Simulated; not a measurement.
**Geometry relaxation of SiH2O**

SiH2O, SMILES O[SiH], computed with RHF-CCSD(T), all electrons correlated/cc-pwCVTZ.

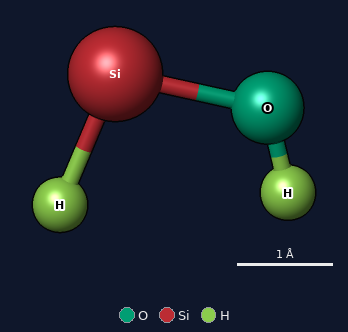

*The structure as given in the input (ball-and-stick view, seen at a tilt).*

Input file
```yaml
crystal:
  periodic: [false, false, false]
  atoms:
    - { symbol: O, position_ang: [-1.03496014, -0.20439302, 0.01132211] }
    - { symbol: Si, position_ang: [0.55881819, 0.24829267, 0.01890981] }
    - { symbol: H, position_ang: [-1.22272005, -1.13173437, -0.1526778] }
    - { symbol: H, position_ang: [1.17994199, -1.12954528, -0.26818412] }
basis:
  gaussian: { orbitals: cc-pwCVTZ.json }
correlation:
  method: ccsd_t
  frozen_orbitals: { H: 0, O: 0, Si: 0 }
relax:
  f_tol: 0.002
  max_steps: 40
```

Hardware: 2 threads of Intel Xeon @ 2.50GHz (Skylake/Cascade Lake), 189 GiB of memory available, shared host.

Run as:
```bash
dft run input.yaml --threads 2 --pin off --max-ram 5120MiB --backend cpu --events-out ev --progress --plain --runs-dir out
```

Log
```
The last accepted step is kept in [file] (removed where the run ends without a failure and the disk answers)
Engine: dft, x86_64-unknown-linux-gnu
Functional definition: HF
  exchange = exact_x
  correlation = 0
835 factors; integrals over basis functions are off by at most 3.6e-4 eV
mean field evaluation 1: about -9929.9078 eV, gradient 3.4e1 eV
mean field evaluation 2: about -9929.9081 eV, gradient 3.4e1 eV
mean field evaluation 4: about -9932.0489 eV, gradient 2.1e0 eV
mean field evaluation 8: about -9932.0712 eV, gradient 1.2e-4 eV
mean field evaluation 16: about -9932.0706 eV, gradient 1.1e-1 eV
mean field -9932.07117358 eV, -364.9968834293 hartree, gradient 2.1e-6 eV, S^2 0.000000; 0 other end points of the search recorded, 0 dependent functions left out; unrestricted orbitals would lower it
reference -9932.07117358 eV, -364.9968834293 hartree; 12, 12 occupied and 118, 118 virtual orbitals, 835 factors
second order -18.78019364 eV of doubles, -0.00000000 eV of singles
cycle   1  -18.93190193 eV  change   -1.5e-1 eV  update   8.4e-2
cycle   2  -19.26677517 eV  change   -3.3e-1 eV  update   2.9e-2
cycle   3  -19.35034342 eV  change   -8.4e-2 eV  update   1.7e-2
cycle   4  -19.33276688 eV  change    1.8e-2 eV  update   4.3e-3
cycle   5  -19.33230864 eV  change    4.6e-4 eV  update   2.0e-3
cycle   6  -19.33316166 eV  change   -8.5e-4 eV  update   6.0e-4
cycle   7  -19.33282225 eV  change    3.4e-4 eV  update   2.3e-4
cycle   8  -19.33280922 eV  change    1.3e-5 eV  update   7.8e-5
cycle   9  -19.33284284 eV  change   -3.4e-5 eV  update   2.5e-5
cycle  10  -19.33283324 eV  change    9.6e-6 eV  update   8.3e-6
perturbative correction -0.46599187 eV, -0.0171248853 hartree
the calculation of the forces begins
relax step   1: F+E_penalty+E_count = -9951.86999868 eV  Δ(F+E_penalty+E_count) = +0.000e0 eV  max|allowed force component| = 2.199e-1 eV/Å  Δτ_max = 0.0000 Å  (44 SCF iters, accepted)
these checks for a lower state are left out or cut short: starts, cluster_reference, orbital_swaps, neighbouring_geometries, increment
835 factors; integrals over basis functions are off by at most 3.6e-4 eV
mean field evaluation 32: about -9932.0754 eV, gradient 2.3e-6 eV
mean field -9932.07543900 eV, -364.9970401806 hartree, gradient 2.3e-6 eV, S^2 0.000000; 0 other end points of the search recorded, 0 dependent functions left out; unrestricted orbitals would lower it
reference -9932.07543900 eV, -364.9970401806 hartree; 12, 12 occupied and 118, 118 virtual orbitals, 835 factors
second order -18.77714483 eV of doubles, -0.00000000 eV of singles
cycle   1  -18.93047361 eV  change   -1.5e-1 eV  update   8.3e-2
cycle   2  -19.26479450 eV  change   -3.3e-1 eV  update   2.9e-2
cycle   3  -19.34771161 eV  change   -8.3e-2 eV  update   1.7e-2
cycle   4  -19.33017689 eV  change    1.8e-2 eV  update   4.3e-3
cycle   5  -19.32973698 eV  change    4.4e-4 eV  update   2.0e-3
cycle   6  -19.33057924 eV  change   -8.4e-4 eV  update   5.9e-4
cycle   7  -19.33024302 eV  change    3.4e-4 eV  update   2.3e-4
cycle   8  -19.33023032 eV  change    1.3e-5 eV  update   7.7e-5
cycle   9  -19.33026366 eV  change   -3.3e-5 eV  update   2.4e-5
cycle  10  -19.33025414 eV  change    9.5e-6 eV  update   8.2e-6
cycle  11  -19.33026200 eV  change   -7.9e-6 eV  update   3.2e-6
perturbative correction -0.46517238 eV, -0.0170947696 hartree
the calculation of the forces begins
relax step   2: F+E_penalty+E_count = -9951.87087338 eV  Δ(F+E_penalty+E_count) = -8.747e-4 eV  max|allowed force component| = 1.314e-1 eV/Å  Δτ_max = 0.0053 Å  (35 SCF iters, accepted)
these checks for a lower state are left out or cut short: starts, cluster_reference, orbital_swaps, neighbouring_geometries, increment
835 factors; integrals over basis functions are off by at most 3.5e-4 eV
mean field -9932.07923618 eV, -364.9971797244 hartree, gradient 2.3e-6 eV, S^2 0.000000; 0 other end points of the search recorded, 0 dependent functions left out; unrestricted orbitals would lower it
reference -9932.07923618 eV, -364.9971797244 hartree; 12, 12 occupied and 118, 118 virtual orbitals, 835 factors
second order -18.77380612 eV of doubles, -0.00000000 eV of singles
cycle   1  -18.92887495 eV  change   -1.6e-1 eV  update   8.3e-2
cycle   2  -19.26279750 eV  change   -3.3e-1 eV  update   2.8e-2
cycle   3  -19.34498357 eV  change   -8.2e-2 eV  update   1.7e-2
cycle   4  -19.32750444 eV  change    1.7e-2 eV  update   4.2e-3
cycle   5  -19.32709054 eV  change    4.1e-4 eV  update   2.0e-3
cycle   6  -19.32791675 eV  change   -8.3e-4 eV  update   5.8e-4
cycle   7  -19.32758436 eV  change    3.3e-4 eV  update   2.2e-4
cycle   8  -19.32757371 eV  change    1.1e-5 eV  update   7.5e-5
cycle   9  -19.32760589 eV  change   -3.2e-5 eV  update   2.4e-5
cycle  10  -19.32759648 eV  change    9.4e-6 eV  update   8.1e-6
cycle  11  -19.32760422 eV  change   -7.7e-6 eV  update   3.1e-6
perturbative correction -0.46437310 eV, -0.0170653966 hartree
the calculation of the forces begins
relax step   3: F+E_penalty+E_count = -9951.87121350 eV  Δ(F+E_penalty+E_count) = -3.401e-4 eV  max|allowed force component| = 2.153e-2 eV/Å  Δτ_max = 0.0029 Å  (34 SCF iters, accepted)
these checks for a lower state are left out or cut short: starts, cluster_reference, orbital_swaps, neighbouring_geometries, increment
835 factors; integrals over basis functions are off by at most 3.5e-4 eV
mean field -9932.07944195 eV, -364.9971872863 hartree, gradient 9.8e-6 eV, S^2 0.000000; 0 other end points of the search recorded, 0 dependent functions left out; unrestricted orbitals would lower it
reference -9932.07944195 eV, -364.9971872863 hartree; 12, 12 occupied and 118, 118 virtual orbitals, 835 factors
second order -18.77358791 eV of doubles, -0.00000000 eV of singles
cycle   1  -18.92878265 eV  change   -1.6e-1 eV  update   8.3e-2
cycle   2  -19.26269781 eV  change   -3.3e-1 eV  update   2.8e-2
cycle   3  -19.34483024 eV  change   -8.2e-2 eV  update   1.7e-2
cycle   4  -19.32735789 eV  change    1.7e-2 eV  update   4.2e-3
cycle   5  -19.32694579 eV  change    4.1e-4 eV  update   2.0e-3
cycle   6  -19.32777178 eV  change   -8.3e-4 eV  update   5.8e-4
cycle   7  -19.32743894 eV  change    3.3e-4 eV  update   2.2e-4
cycle   8  -19.32742833 eV  change    1.1e-5 eV  update   7.5e-5
cycle   9  -19.32746066 eV  change   -3.2e-5 eV  update   2.4e-5
cycle  10  -19.32745127 eV  change    9.4e-6 eV  update   8.1e-6
cycle  11  -19.32745912 eV  change   -7.8e-6 eV  update   3.1e-6
perturbative correction -0.46432864 eV, -0.0170637629 hartree
the calculation of the forces begins
relax step   4: F+E_penalty+E_count = -9951.87122971 eV  Δ(F+E_penalty+E_count) = -1.621e-5 eV  max|allowed force component| = 9.667e-3 eV/Å  Δτ_max = 0.0005 Å  (24 SCF iters, accepted)
these checks for a lower state are left out or cut short: starts, cluster_reference, orbital_swaps, neighbouring_geometries, increment
835 factors; integrals over basis functions are off by at most 3.5e-4 eV
mean field -9932.07980572 eV, -364.9972006547 hartree, gradient 8.7e-7 eV, S^2 0.000000; 0 other end points of the search recorded, 0 dependent functions left out; unrestricted orbitals would lower it
reference -9932.07980572 eV, -364.9972006547 hartree; 12, 12 occupied and 118, 118 virtual orbitals, 835 factors
second order -18.77321069 eV of doubles, -0.00000000 eV of singles
cycle   1  -18.92855246 eV  change   -1.6e-1 eV  update   8.3e-2
cycle   2  -19.26245210 eV  change   -3.3e-1 eV  update   2.8e-2
cycle   3  -19.34453591 eV  change   -8.2e-2 eV  update   1.7e-2
cycle   4  -19.32706894 eV  change    1.7e-2 eV  update   4.2e-3
cycle   5  -19.32665866 eV  change    4.1e-4 eV  update   2.0e-3
cycle   6  -19.32748364 eV  change   -8.2e-4 eV  update   5.8e-4
cycle   7  -19.32715098 eV  change    3.3e-4 eV  update   2.2e-4
cycle   8  -19.32714029 eV  change    1.1e-5 eV  update   7.5e-5
cycle   9  -19.32717226 eV  change   -3.2e-5 eV  update   2.4e-5
cycle  10  -19.32716301 eV  change    9.2e-6 eV  update   8.1e-6
cycle  11  -19.32717092 eV  change   -7.9e-6 eV  update   3.1e-6
perturbative correction -0.46426766 eV, -0.0170615219 hartree
the calculation of the forces begins
relax step   5: F+E_penalty+E_count = -9951.87124430 eV  Δ(F+E_penalty+E_count) = -1.460e-5 eV  max|allowed force component| = 7.682e-3 eV/Å  Δτ_max = 0.0014 Å  (28 SCF iters, accepted)
these checks for a lower state are left out or cut short: starts, cluster_reference, orbital_swaps, neighbouring_geometries, increment
835 factors; integrals over basis functions are off by at most 3.5e-4 eV
mean field evaluation 64: about -9932.0802 eV, gradient 2.1e-5 eV
mean field -9932.08023915 eV, -364.9972165829 hartree, gradient 1.1e-6 eV, S^2 0.000000; 0 other end points of the search recorded, 0 dependent functions left out; unrestricted orbitals would lower it
reference -9932.08023915 eV, -364.9972165829 hartree; 12, 12 occupied and 118, 118 virtual orbitals, 835 factors
second order -18.77279840 eV of doubles, -0.00000000 eV of singles
cycle   1  -18.92825935 eV  change   -1.6e-1 eV  update   8.3e-2
cycle   2  -19.26211524 eV  change   -3.3e-1 eV  update   2.8e-2
cycle   3  -19.34417600 eV  change   -8.2e-2 eV  update   1.7e-2
cycle   4  -19.32671090 eV  change    1.7e-2 eV  update   4.2e-3
cycle   5  -19.32630090 eV  change    4.1e-4 eV  update   2.0e-3
cycle   6  -19.32712542 eV  change   -8.2e-4 eV  update   5.8e-4
cycle   7  -19.32679295 eV  change    3.3e-4 eV  update   2.2e-4
cycle   8  -19.32678247 eV  change    1.0e-5 eV  update   7.5e-5
cycle   9  -19.32681439 eV  change   -3.2e-5 eV  update   2.4e-5
cycle  10  -19.32680494 eV  change    9.4e-6 eV  update   8.1e-6
cycle  11  -19.32681317 eV  change   -8.2e-6 eV  update   3.1e-6
perturbative correction -0.46420011 eV, -0.0170590394 hartree
the calculation of the forces begins
relax step   6: F+E_penalty+E_count = -9951.87125243 eV  Δ(F+E_penalty+E_count) = -8.120e-6 eV  max|allowed force component| = 2.527e-4 eV/Å  Δτ_max = 0.0018 Å  (28 SCF iters, accepted)
835 factors; integrals over basis functions are off by at most 3.5e-4 eV
mean field -9932.08023915 eV, -364.9972165829 hartree, gradient 1.1e-6 eV, S^2 0.000000; 1 other end points of the search recorded, 0 dependent functions left out; unrestricted orbitals would lower it
mean field evaluation 96: about -9932.0802 eV, gradient 1.1e-6 eV
reference -9932.08023915 eV, -364.9972165829 hartree; 12, 12 occupied and 118, 118 virtual orbitals, 835 factors
second order -18.77279840 eV of doubles, -0.00000000 eV of singles
cycle   1  -18.92825935 eV  change   -1.6e-1 eV  update   8.3e-2
cycle   2  -19.26211524 eV  change   -3.3e-1 eV  update   2.8e-2
cycle   3  -19.34417600 eV  change   -8.2e-2 eV  update   1.7e-2
cycle   4  -19.32671090 eV  change    1.7e-2 eV  update   4.2e-3
cycle   5  -19.32630091 eV  change    4.1e-4 eV  update   2.0e-3
cycle   6  -19.32712540 eV  change   -8.2e-4 eV  update   5.8e-4
cycle   7  -19.32679295 eV  change    3.3e-4 eV  update   2.2e-4
cycle   8  -19.32678245 eV  change    1.1e-5 eV  update   7.5e-5
cycle   9  -19.32681438 eV  change   -3.2e-5 eV  update   2.4e-5
cycle  10  -19.32680493 eV  change    9.5e-6 eV  update   8.1e-6
cycle  11  -19.32681319 eV  change   -8.3e-6 eV  update   3.1e-6
```

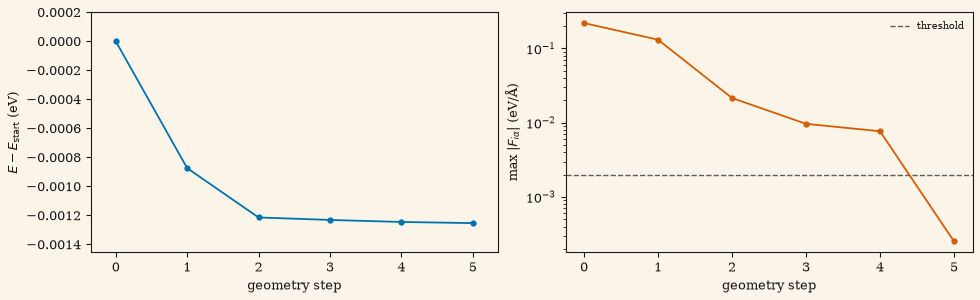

*Progress of the relaxation, step by step (the first geometry is step 0 here and step 1 in the log).*

O1 moves most after the best rigid fit: 0.006 Å. By element the largest moves are O 0.006 Å, H 0.005 Å, Si 0.004 Å. Among the contacts that change: O1–Si2 1.657 → 1.648 Å, Si2–H4 1.538 → 1.533 Å. Over 5 geometry steps the energy falls by 0.001 eV. Largest force component: 0.22 eV/Å at the start, 0.00025 eV/Å at the end. (Atoms are counted from 1 in the order of the input.)

```
perturbative correction -0.46420012 eV, -0.0170590396 hartree
the calculation of the forces begins
Total energy: -9951.87125245 eV, -365.7245229071 hartree
Atom 0 at    -1.029306    -0.205597     0.010825 Å, force     0.000139    -0.000061    -0.000018 eV/Å
Atom 1 at     0.556132     0.245916     0.018596 Å, force     0.000017    -0.000047    -0.000010 eV/Å
Atom 2 at    -1.221939    -1.130621    -0.152508 Å, force    -0.000253     0.000005     0.000013 eV/Å
Atom 3 at     1.176193    -1.127077    -0.267543 Å, force     0.000097     0.000102     0.000014 eV/Å
Dipole moment:    -0.034683    -0.316308    -0.057355 e Å
```

Trajectory as extended XYZ (Å, eV, eV/Å), 6 frames, from step=1 to step=6
```
4
Properties=species:S:1:pos:R:3:forces:R:3 step=1 energy=-9951.87000
O    -1.0350   -0.2044    0.0113    0.2199  -0.0024  -0.0111
Si    0.5588    0.2483    0.0189   -0.1980  -0.1242  -0.0136
H    -1.2227   -1.1317   -0.1527    0.0153   0.0632   0.0111
H     1.1799   -1.1295   -0.2682   -0.0372   0.0634   0.0136
4
Properties=species:S:1:pos:R:3:forces:R:3 step=2 energy=-9951.87087
O    -1.0323   -0.2050    0.0111    0.1314   0.0209  -0.0024
Si    0.5580    0.2474    0.0188   -0.1271  -0.0593  -0.0049
H    -1.2194   -1.1315   -0.1528    0.0002   0.0183   0.0034
H     1.1748   -1.1283   -0.2677   -0.0045   0.0201   0.0040
4
Properties=species:S:1:pos:R:3:forces:R:3 step=3 energy=-9951.87121
O    -1.0305   -0.2048    0.0110    0.0215  -0.0039  -0.0018
Si    0.5558    0.2455    0.0185   -0.0090   0.0151   0.0033
H    -1.2186   -1.1306   -0.1527   -0.0136  -0.0035   0.0000
H     1.1744   -1.1275   -0.2675    0.0010  -0.0078  -0.0015
4
Properties=species:S:1:pos:R:3:forces:R:3 step=4 energy=-9951.87123
O    -1.0300   -0.2050    0.0110    0.0088  -0.0068  -0.0017
Si    0.5558    0.2460    0.0186   -0.0012   0.0052   0.0010
H    -1.2188   -1.1308   -0.1527   -0.0097   0.0021   0.0009
H     1.1741   -1.1276   -0.2675    0.0020  -0.0006  -0.0002
4
Properties=species:S:1:pos:R:3:forces:R:3 step=5 energy=-9951.87124
O    -1.0296   -0.2052    0.0109   -0.0002  -0.0077  -0.0014
Si    0.5559    0.2461    0.0187    0.0040  -0.0011  -0.0004
H    -1.2202   -1.1308   -0.1526   -0.0043   0.0052   0.0012
H     1.1750   -1.1275   -0.2676    0.0005   0.0037   0.0007
4
Properties=species:S:1:pos:R:3:forces:R:3 step=6 energy=-9951.87125
O    -1.0293   -0.2056    0.0108    0.0001  -0.0001   0.0000
Si    0.5561    0.2459    0.0186    0.0000   0.0000   0.0000
H    -1.2219   -1.1306   -0.1525   -0.0003   0.0000   0.0000
H     1.1762   -1.1271   -0.2675    0.0001   0.0001   0.0000
```

Summary

| quantity | value |
| --- | --- |
| outcome | converged |
| total energy | −9951.8713 eV |
| mean-field energy | −9932.0802 eV |
| CCSD correlation | −19.3268 eV |
| (T) correction | −0.4642 eV |
| T1 diagnostic | 0.012 |
| SCF solution under orbital rotations | stable within restricted orbitals |
| largest force (length of the vector) at the end, held atoms and coordinates included | under 0.001 eV/Å |
| wall time | 21 min (CPU time 41 min) |
| peak memory | 1.3 GiB |
